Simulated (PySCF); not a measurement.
## NMR shielding calculation of Ge2N2H9 (charge +1)

Ge2N2H9, charge +1, SMILES [NH3+][N]([GeH3])[GeH3], computed with GIAO mPW1PW91/def2-TZVP NMR shielding, non-relativistic, gas phase (PySCF 2.14.0).

The geometry comes from this level: GFN2-xTB. Figures and captions count atoms from 1; the log counts them from 0 in places.

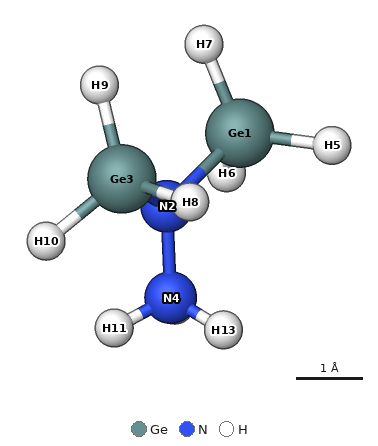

*The input geometry (ball-and-stick view, seen at a tilt; atoms are numbered from 1 in the order of the input). Sticks mark near contacts.*

**Input**
```
{"job": {"kind": "nmr", "xc": "mPW1PW91", "basis": "def2-TZVP", "pop": false, "scf": {"conv": 1e-06}}, "charge": 1, "multiplicity": 1}
Ge     0.558315    -0.093310    -1.761328
N     -0.186806    -0.073262    -0.030095
Ge    -0.496130     1.475502     0.999870
N     -0.072081    -1.296897     0.709986
H      2.048296    -0.039934    -1.634264
H      0.103026    -1.449538    -2.221821
H     -0.055670     1.063512    -2.449300
H      0.776559     1.831020     1.703078
H     -0.979165     2.484138     0.031315
H     -1.520172     0.946131     1.964070
H     -0.790170    -1.313645     1.457665
H     -0.238712    -2.098778     0.074041
H      0.852709    -1.434938     1.156782
```

The first line tells a small driver script what to run in PySCF; the rest is the geometry in Å.

Launch command:
```bash
OMP_NUM_THREADS=1 python <driver script> task.json out
```

**What the program printed**
```
final grid: 96408 points
cycle   1  E = -4268.8977994700  dE = -6.703e-01  |g| = 9.317e-01  |ddm| = 2.558e+00
cycle   2  E = -4268.8693214432  dE =  2.848e-02  |g| = 1.105e+00  |ddm| = 8.866e-01
cycle   3  E = -4268.9804169637  dE = -1.111e-01  |g| = 1.058e-01  |ddm| = 4.675e-01
cycle   4  E = -4268.9821761756  dE = -1.759e-03  |g| = 5.133e-02  |ddm| = 8.849e-02
cycle   5  E = -4268.9826997592  dE = -5.236e-04  |g| = 6.380e-03  |ddm| = 3.498e-02
cycle   6  E = -4268.9827067256  dE = -6.966e-06  |g| = 2.521e-03  |ddm| = 4.759e-03
cycle   7  E = -4268.9827079931  dE = -1.268e-06  |g| = 5.525e-04  |ddm| = 1.594e-03
cycle   8  E = -4268.9827080624  dE = -6.934e-08  |g| = 9.539e-05  |ddm| = 4.114e-04
converged SCF energy = -4268.9827080624

GIAO shielding tensors (ppm)
atom      isotropic    diamagn.    paramagn.     s11        s22        s33       span
  0 Ge    1444.094    2760.893   -1316.799   1346.902   1361.700   1623.681    276.778
  1 N      202.573     319.344    -116.771    150.105    162.255    295.358    145.253
  2 Ge    1445.854    2760.894   -1315.040   1349.415   1364.293   1623.853    274.437
  3 N      173.157     311.410    -138.253    141.092    156.680    221.699     80.607
  4 H       26.654      29.142      -2.489     19.653     22.291     38.017     18.363
  5 H       26.962      29.301      -2.339     20.215     22.956     37.716     17.501
  6 H       26.766      29.317      -2.551     19.481     23.097     37.721     18.240
  7 H       26.658      29.138      -2.480     19.662     22.299     38.015     18.353
  8 H       26.771      29.315      -2.545     19.485     23.111     37.716     18.231
  9 H       26.949      29.281      -2.331     20.193     22.920     37.735     17.542
 10 H       25.668      27.253      -1.585     18.987     23.385     34.633     15.646
 11 H       25.675      27.266      -1.591     18.976     23.471     34.578     15.602
 12 H       25.617      27.484      -1.867     19.440     21.926     35.486     16.046
```

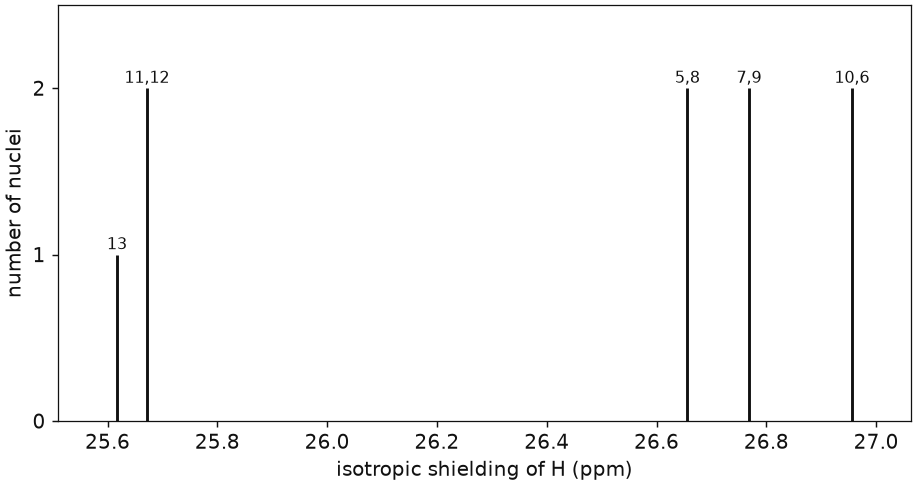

*Isotropic shieldings of the hydrogen nuclei in this fixed geometry, labelled by atom number; shielding grows to the right, so chemical shift grows to the left.*

The least shielded is H13 (25.6 ppm), the most shielded H6 (27.0 ppm).

**Key numbers**

| quantity | value |
| --- | --- |
| outcome | converged |
| total energy | −4268.982708 hartree |
| HOMO | −11.96 eV |
| LUMO | −5.00 eV |
| isotropic shielding, Ge | 1444.1 to 1445.9 ppm |
| isotropic shielding, N | 173.2 to 202.6 ppm |
| isotropic shielding, H | 25.6 to 27.0 ppm |
| hardware | 1 CPU thread, shared host |
| wall time | 61 s |
| peak memory | 1 GiB |

**Notes**

Spin–orbit coupling is left out, which matters for the heavy atoms.

Hardware used: one thread of Intel Xeon at 2.7 GHz. The machine was shared with other jobs.
